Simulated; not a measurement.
# 10 OCS in a periodic box: molecular dynamics, part 2 of 3

The plan is to see how the packed molecules move, order and perhaps react. The start is relaxed first. Runs: 100 steps of 1 fs under a Langevin thermostat at 500 K; 140 steps of 1.5 fs under a Nosé-Hoover thermostat at 500 K. The molecules were packed at random to 1.202 g/cm³.

DFT PBE+D3(BJ), plane waves, PAW, scalar-relativistic, no spin polarisation. The steps go on from the part before.

**6. The trajectory**

The trajectory, every 4 steps (energies from step 0); msd is the mean square displacement from the start, the centre of mass held:

| time (fs) | T (K) | potential energy change (meV/atom) | msd O (Å²) | msd S (Å²) | msd C (Å²) |
| --- | --- | --- | --- | --- | --- |
| 0.0 | 483 | 0.0 | 0.000 | 0.000 | 0.000 |
| 4.0 | 394 | 17.2 | 0.001 | 0.001 | 0.001 |
| 8.0 | 468 | 8.9 | 0.002 | 0.003 | 0.004 |
| 12.0 | 400 | 22.5 | 0.005 | 0.007 | 0.008 |
| 16.0 | 439 | 14.9 | 0.009 | 0.011 | 0.012 |
| 20.0 | 382 | 23.2 | 0.014 | 0.017 | 0.015 |
| 24.0 | 359 | 20.3 | 0.020 | 0.023 | 0.017 |
| 28.0 | 377 | 26.8 | 0.028 | 0.029 | 0.021 |
| 32.0 | 410 | 19.7 | 0.037 | 0.034 | 0.025 |
| 36.0 | 334 | 20.6 | 0.046 | 0.039 | 0.028 |
| 40.0 | 328 | 16.7 | 0.054 | 0.044 | 0.031 |
| 44.0 | 365 | 20.0 | 0.062 | 0.049 | 0.038 |
| 48.0 | 370 | 19.5 | 0.070 | 0.054 | 0.044 |
| 52.0 | 428 | 25.2 | 0.080 | 0.060 | 0.050 |
| 56.0 | 427 | 25.4 | 0.091 | 0.065 | 0.058 |
| 60.0 | 426 | 30.7 | 0.103 | 0.072 | 0.065 |
| 64.0 | 470 | 28.6 | 0.114 | 0.078 | 0.068 |
| 68.0 | 436 | 33.1 | 0.126 | 0.085 | 0.067 |
| 72.0 | 486 | 29.8 | 0.138 | 0.090 | 0.067 |
| 76.0 | 447 | 29.9 | 0.150 | 0.094 | 0.072 |
| 80.0 | 438 | 27.1 | 0.163 | 0.095 | 0.078 |
| 84.0 | 417 | 35.4 | 0.176 | 0.096 | 0.084 |
| 88.0 | 479 | 32.9 | 0.189 | 0.097 | 0.091 |
| 92.0 | 411 | 35.9 | 0.200 | 0.098 | 0.098 |
| 96.0 | 394 | 33.9 | 0.209 | 0.100 | 0.103 |
| 100.0 | 375 | 31.4 | 0.220 | 0.101 | 0.105 |

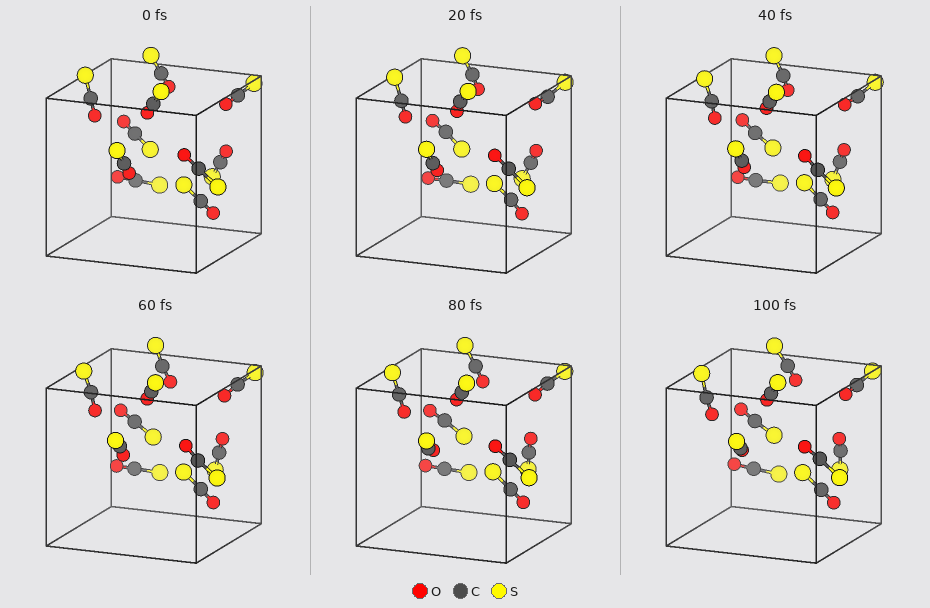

The system at six times, viewed slightly off an axis. Each atom of the cell is drawn once. Atoms are followed across the cell's faces. Sticks are the contacts of the first frame, kept unless stretched by 40 %.

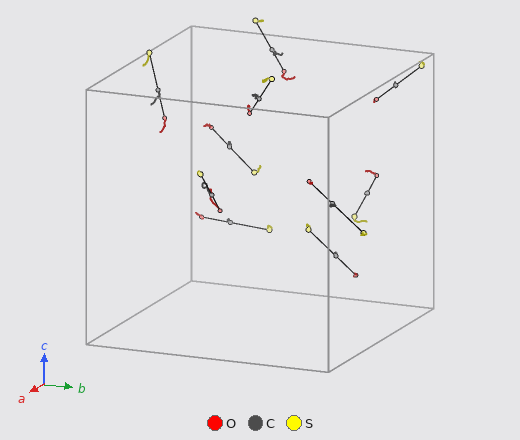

The track of every atom over the whole run, drawn from its starting place (pale balls).

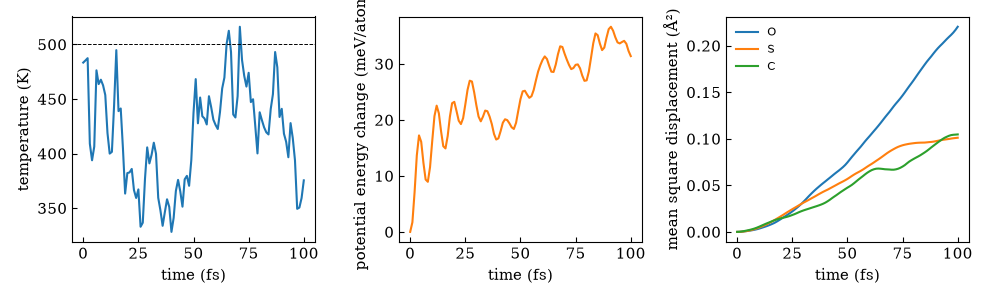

Time series of the run, each on its own scale. The dashed line is the set temperature.

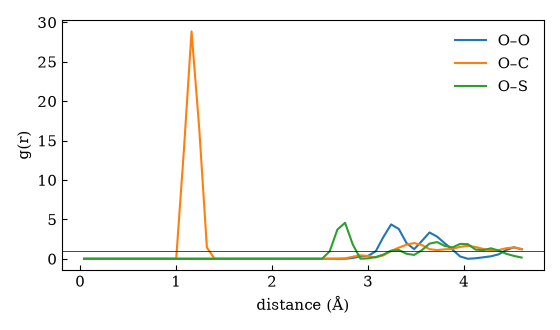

Pair distribution functions over the second half of the run, in bins of 0.08 Å, lightly smoothed, out to 4.7 Å.

First peaks of g(r) (not always the tallest), and, where a minimum follows, the mean number of second-named atoms round a first-named one up to the next minimum:

```
pair  peak (Å)  height  minimum (Å)  neighbours
 O–O      3.24     4.4         4.04         3.6
 O–C      1.16    28.8         1.40         1.0
 O–S      2.76     4.6         2.92         1.0
```

**7. Frames from the trajectory**

Positions (Å) and forces (eV/Å):

```xyz
30
Lattice="9.398 0.000 0.000 0.000 9.398 0.000 0.000 0.000 9.398" Properties=species:S:1:pos:R:3:forces:R:3 pbc="T T T" time_fs=33.0 T=400 dE=0.6175
O     6.638    7.372    5.940   -0.473   -2.216    1.576
C     6.861    8.297    5.313    0.664    3.330   -2.384
S     7.142    9.587    4.401   -0.255   -1.183    0.855
O     4.595    4.076    7.886    0.283   -0.412   -0.064
C     5.376    4.601    8.576   -0.055    0.970    0.142
S     6.313    5.499    9.472   -0.099   -0.501   -0.163
O     2.790    7.441    1.593    0.240   -0.287    0.858
C     3.376    6.980    2.503    0.415   -0.073   -0.401
S     4.266    6.324    3.639   -0.607    0.385   -0.472
O    11.368    7.860    7.934   -0.393    0.015   -0.536
C    10.270    8.209    8.138    0.932   -0.139    0.822
S     8.888    8.691    8.687   -0.526    0.087   -0.305
O     6.006    3.350    4.620    1.334    0.832    0.254
C     6.962    3.608    5.273   -1.387   -1.098    0.243
S     8.101    3.709    6.353   -0.019    0.357   -0.536
O     4.502    0.827    7.003   -0.288    0.422   -1.251
C     4.928    0.801    8.076    0.013   -0.693    0.873
S     5.421    0.576    9.541    0.244    0.254    0.386
O    10.236    0.663    2.476   -1.013    0.908   -0.379
C     9.400    1.448    2.189    0.820   -0.639    0.354
S     8.288    2.506    1.839    0.225   -0.282    0.016
O     1.307    3.978    8.198   -1.291    0.616   -1.999
C     1.871    3.975    9.195    1.322   -1.058    2.090
S     2.659    3.691   10.526   -0.114    0.416    0.072
O     1.410    1.202    6.125   -0.260   -0.322   -0.075
C     1.763    2.153    5.557    0.850    1.500   -0.329
S     2.325    3.500    4.901   -0.570   -1.183    0.336
O     0.697    7.306    4.807    0.128    0.518    0.868
C     0.146    6.802    3.924   -0.252   -1.140   -1.839
S    -0.429    6.039    2.646    0.131    0.617    0.987
30
Lattice="9.398 0.000 0.000 0.000 9.398 0.000 0.000 0.000 9.398" Properties=species:S:1:pos:R:3:forces:R:3 pbc="T T T" time_fs=67.0 T=493 dE=0.9518
O     6.650    7.459    5.949   -0.539   -3.338    2.359
C     6.880    8.338    5.277    0.315    3.338   -2.218
S     7.059    9.621    4.389    0.206   -0.184   -0.118
O     4.427    4.053    7.837    0.035    0.510    0.223
C     5.140    4.688    8.521   -0.338   -1.199   -0.978
S     6.236    5.375    9.364    0.495    0.752    0.687
O     2.892    7.536    1.645    1.002   -1.226    1.835
C     3.441    6.960    2.537   -0.979    1.405   -2.070
S     4.213    6.231    3.679    0.061   -0.159    0.200
O    11.334    7.821    7.820   -0.394    0.384    1.045
C    10.348    8.206    8.332   -0.546   -0.275   -1.315
S     8.866    8.667    8.689    0.996   -0.162    0.272
O     5.801    3.181    4.849    1.998   -0.165    1.807
C     6.778    3.297    5.541   -2.298    0.617   -2.382
S     8.110    3.713    6.231    0.227   -0.288    0.514
O     4.691    0.882    6.848   -0.972   -0.012   -0.402
C     4.930    0.733    7.976    1.401    0.053   -0.013
S     5.630    0.571    9.369   -0.504   -0.050    0.476
O    10.203    0.529    2.574   -0.493    0.208   -0.018
C     9.392    1.332    2.308    0.674   -0.086   -0.034
S     8.392    2.475    1.923   -0.185   -0.096    0.040
O     1.319    4.217    8.120   -1.392    0.201   -2.495
C     1.806    3.915    9.106    1.314    0.275    2.664
S     2.506    3.763   10.505   -0.037   -0.480    0.055
O     1.508    1.074    6.085   -0.103    0.111    0.233
C     1.799    2.121    5.665    0.681    1.442   -1.230
S     2.245    3.513    4.979   -0.577   -1.565    0.865
O     0.751    7.152    4.888    1.245    0.763    1.858
C     0.295    6.771    3.911   -1.748   -0.913   -2.151
S    -0.478    6.252    2.632    0.454    0.138    0.293
30
Lattice="9.398 0.000 0.000 0.000 9.398 0.000 0.000 0.000 9.398" Properties=species:S:1:pos:R:3:forces:R:3 pbc="T T T" time_fs=100.0 T=375 dE=0.9416
O     6.752    7.423    5.938   -0.187   -3.203    2.420
C     6.737    8.367    5.317    0.428    3.897   -3.303
S     6.816    9.637    4.354   -0.030   -1.021    0.620
O     4.380    4.026    7.765    0.196   -0.179   -0.411
C     5.156    4.617    8.405   -0.420    0.082    0.327
S     6.067    5.435    9.370    0.380    0.147    0.067
O     2.828    7.538    1.636    0.776   -0.148    0.871
C     3.442    7.022    2.501   -0.883   -0.128   -0.924
S     4.152    6.165    3.605    0.205    0.285    0.048
O    11.385    7.915    7.926    1.142   -0.379   -0.556
C    10.295    8.145    8.228   -0.526    0.289    0.556
S     8.865    8.502    8.739   -0.529    0.041   -0.035
O     5.572    2.988    4.953    2.243    1.170    0.363
C     6.628    3.344    5.380   -0.612   -0.616    0.756
S     8.000    3.693    6.158   -1.673   -0.236   -1.204
O     4.810    0.768    6.655    0.238   -0.307    0.533
C     5.204    0.597    7.745   -0.591    0.429    0.244
S     5.612    0.470    9.263    0.041   -0.088   -0.455
O    10.112    0.383    2.622   -0.928    2.006   -0.557
C     9.448    1.314    2.288   -0.095   -1.228    0.207
S     8.410    2.436    1.831    0.947   -0.746    0.395
O     1.157    4.418    8.179   -0.516    0.642   -0.915
C     1.738    4.175    9.148    0.525   -1.048    1.325
S     2.457    3.663   10.455   -0.055    0.428   -0.262
O     1.516    1.152    6.178   -0.403   -1.384    0.507
C     1.791    2.143    5.656    0.168    0.516    0.043
S     2.170    3.515    5.050    0.204    0.837   -0.640
O     0.855    7.024    4.897    1.319    0.694    2.334
C     0.189    6.814    4.000   -2.472   -1.465   -4.716
S    -0.610    6.420    2.616    1.107    0.712    2.363
```

On run 1: Against a set 500 K the second half averages 438 K with a spread of 36 K (in equilibrium 30 atoms would scatter by about 75 K, over a far longer run); 31 meV/atom has gone into potential energy, and a thermostat that acts over some 50 fs has not made it up in 100 fs. Over the second half O atoms stand 0.4 Å (root mean square) from where they began, and the farthest move is 1.0 Å.

**8. Run 2**

140 steps of 1.5 fs under a Nosé-Hoover thermostat at 500 K, starting from the last frame of an earlier run, with new velocities.

The input, input.yaml:

```yaml
crystal:
  lattice:
    - [9.397796, 0.0, 0.0]
    - [0.0, 9.397796, 0.0]
    - [0.0, 0.0, 9.397796]
  atoms:
    - { symbol: O, position: [0.71842553, 0.78987593, 0.63189685] }
    - { symbol: C, position: [0.71688828, 0.89034763, 0.56581729] }
    - { symbol: S, position: [0.72533457, 1.02542804, 0.4632599] }
    - { symbol: O, position: [0.46602238, 0.42844603, 0.82627262] }
    - { symbol: C, position: [0.54860777, 0.49129133, 0.89440585] }
    - { symbol: S, position: [0.64555824, 0.57836876, 0.9970867] }
    - { symbol: O, position: [0.30091724, 0.80205557, 0.17405336] }
    - { symbol: C, position: [0.36628795, 0.74722624, 0.26608354] }
    - { symbol: S, position: [0.44177842, 0.65599259, 0.38363339] }
    - { symbol: O, position: [1.21148005, 0.84227132, 0.84341959] }
    - { symbol: C, position: [1.09549891, 0.86665356, 0.87552447] }
    - { symbol: S, position: [0.94334926, 0.90472717, 0.92984314] }
    - { symbol: O, position: [0.59287723, 0.31791603, 0.52704716] }
    - { symbol: C, position: [0.70530515, 0.35583249, 0.57253289] }
    - { symbol: S, position: [0.85121078, 0.39299804, 0.65521483] }
    - { symbol: O, position: [0.51182153, 0.08177678, 0.70811411] }
    - { symbol: C, position: [0.55372981, 0.0634785, 0.82412891] }
    - { symbol: S, position: [0.59719218, 0.05002503, 0.98563573] }
    - { symbol: O, position: [1.07602635, 0.04078257, 0.2789679] }
    - { symbol: C, position: [1.00538272, 0.13985728, 0.24348925] }
    - { symbol: S, position: [0.89487084, 0.259235, 0.19485297] }
    - { symbol: O, position: [0.12307593, 0.47008076, 0.87027002] }
    - { symbol: C, position: [0.18495644, 0.44425516, 0.97340926] }
    - { symbol: S, position: [0.26138869, 0.38974452, 1.1125341] }
    - { symbol: O, position: [0.16130914, 0.12256318, 0.65742357] }
    - { symbol: C, position: [0.19059038, 0.22807693, 0.60183042] }
    - { symbol: S, position: [0.23092486, 0.37403938, 0.5373668] }
    - { symbol: O, position: [0.09098616, 0.74744266, 0.52109027] }
    - { symbol: C, position: [0.02011355, 0.72505592, 0.42561313] }
    - { symbol: S, position: [-0.064883, 0.68313998, 0.27838518] }
basis:
  ecutwfc: 420.0
kpoints:
  mp_grid: { grid: [1, 1, 1] }
hamiltonian:
  xc: pbe
  dispersion: d3bj
scf:
  occupations: { method: fermi_dirac, width: 0.05 }
  lower_state_search: "off"
md:
  timestep: 1.5
  n_steps: 140
  ensemble: nvt_nose_hoover
  temperature: 500.0
  initial_velocities: maxwell_boltzmann
  seed: 549861
  nose_hoover: { tau: 50.0, chain_length: 3 }
```

Run with:

```console
$ dft run input.yaml --threads 1 --pin off --max-ram 3072MiB --backend cpu --events-out ev --progress --plain --runs-dir out
```

Log, cut to the lines that bear on the results:

```text
Warning: md: disabling space-group detection — thermal motion breaks the input geometry's symmetry, so no spatial operation reduces the k-mesh or symmetrises the density; time reversal is kept, so that k and −k are solved as one point where they differ and the mesh holds both, and exact [...]
Warning: RAYON_NUM_THREADS=1 ignored (pool sized by the plan → 1); use --threads N
[...]
Pseudopotentials: kind: paw
Pseudopotential: O, paw, valence charge 6, recommended cutoff 420 eV (normal), O.paw
Pseudopotential: C, paw, valence charge 4, recommended cutoff 420 eV (normal), C.paw
[...]
md step     4: t =     6.00 fs  T =   519.2 K  F+E_penalty+E_count = -17196.88894736 eV  E_kin = 1.946213 eV  conserved = -17194.94204359 eV  (10 SCF iters)
[...]
md step     6: t =     9.00 fs  T =   498.4 K  F+E_penalty+E_count = -17196.81039450 eV  E_kin = 1.868339 eV  conserved = -17194.94031355 eV  (7 SCF iters)
[...]
md step     8: t =    12.00 fs  T =   473.9 K  F+E_penalty+E_count = -17196.71853540 eV  E_kin = 1.776603 eV  conserved = -17194.93922409 eV  (6 SCF iters)
md step     9: t =    13.50 fs  T =   470.0 K  F+E_penalty+E_count = -17196.70258338 eV  E_kin = 1.761670 eV  conserved = -17194.93793930 eV  (6 SCF iters)
```

**9. The log goes on: dynamics from the last frame of the run before**

Output, continued, cut to the lines that bear on the results:

```text
md step    10: t =    15.00 fs  T =   475.8 K  F+E_penalty+E_count = -17196.72898878 eV  E_kin = 1.783732 eV  conserved = -17194.94219884 eV  (10 SCF iters)
[...]
md step    25: t =    37.50 fs  T =   505.5 K  F+E_penalty+E_count = -17196.81854816 eV  E_kin = 1.894973 eV  conserved = -17194.94053240 eV  (7 SCF iters)
[...]
  atom   4  O      0.67770950     1.76144672     1.60868331
  atom   5  C     -1.06925851    -2.19226524    -2.18596074
  atom   6  S      0.37609913     0.46915092     0.55572619
  atom   7  O      1.42446045    -0.49586535     0.31721127
  atom   8  C     -2.79627640     1.56628554    -1.52218725
[...]
--- MD trajectory: 140 steps, t = 0.0 → 210.0 fs ---
  final state: T = 423.8 K   F+E_penalty+E_count = -17195.99447203 eV   E_kin = 1.588778 eV
  conserved energy: peak-to-peak 2.814e-2 eV (9.380e-4 eV/atom) over 210.0 fs
```

Wall time 14 min (1 thread of Arm Neoverse V1, shared host); peak memory 0.71 GiB.

**10. Frames and traces**

One step in 11; energies are changes from step 0; msd is the mean square displacement from the start, the centre of mass held:

```csv
time (fs),T (K),potential energy change (meV/atom),conserved energy change (meV/atom),msd O (Å²),msd S (Å²),msd C (Å²)
0.0,500,0.0,0.00,0.000,0.000,0.000
16.5,478,2.4,-0.16,0.022,0.007,0.020
33.0,489,1.8,0.03,0.079,0.022,0.050
49.5,457,6.6,-0.11,0.164,0.052,0.076
66.0,468,7.9,0.00,0.284,0.088,0.113
82.5,465,14.1,-0.05,0.420,0.135,0.174
99.0,537,14.9,0.01,0.556,0.199,0.239
115.5,621,14.5,-0.03,0.707,0.281,0.297
132.0,692,10.2,-0.07,0.857,0.395,0.342
148.5,690,9.0,-0.18,1.077,0.518,0.411
165.0,632,11.3,-0.27,1.258,0.663,0.493
181.5,545,16.8,-0.25,1.420,0.809,0.596
198.0,504,18.2,-0.37,1.567,0.946,0.661
210.0,424,27.4,0.53,1.627,1.066,0.671
```

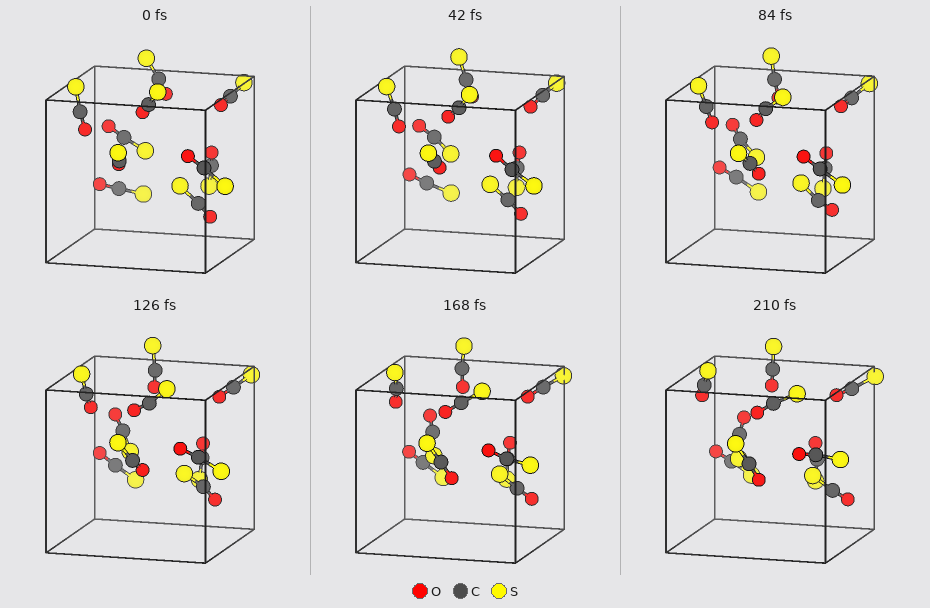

Six frames of the run, seen slightly off an axis. Each atom of the cell is drawn once. Atoms are followed across the cell's faces. Sticks are the contacts of the first frame, kept unless stretched by 40 %.

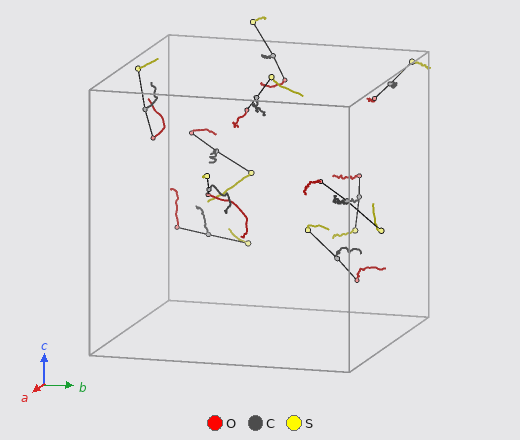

The track of every atom over the whole run, drawn from its starting place (pale balls).

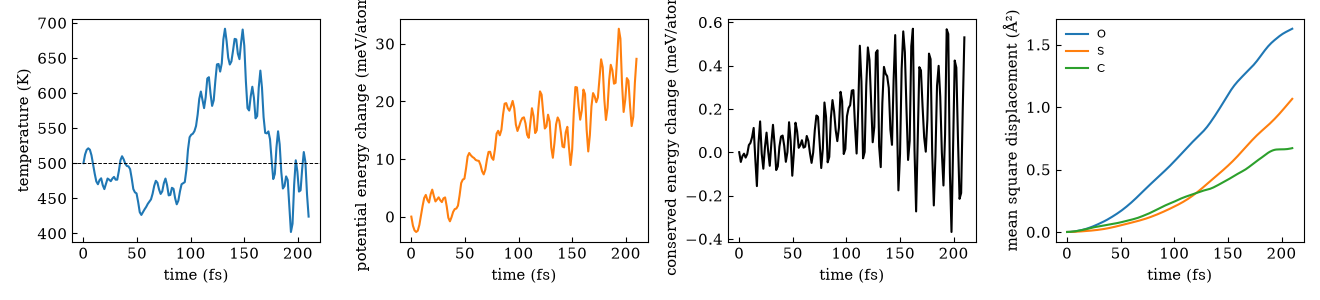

Traces against time; each panel has its own scale. The dashed line is the set temperature.

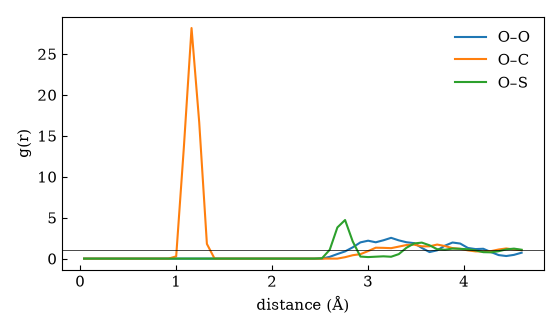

Pair distribution functions over the second half of the run, in bins of 0.08 Å, lightly smoothed, out to 4.7 Å.

First peaks of g(r) (not always the tallest), and, where a minimum follows, the mean number of second-named atoms round a first-named one up to the next minimum:

```
pair  peak (Å)  height  minimum (Å)  neighbours
 O–O      3.00     2.2         3.64         2.5
 O–C      1.16    28.2         1.40         1.0
 O–S      2.76     4.7         3.00         1.1
```

(Part 2 of 3 ends here.)
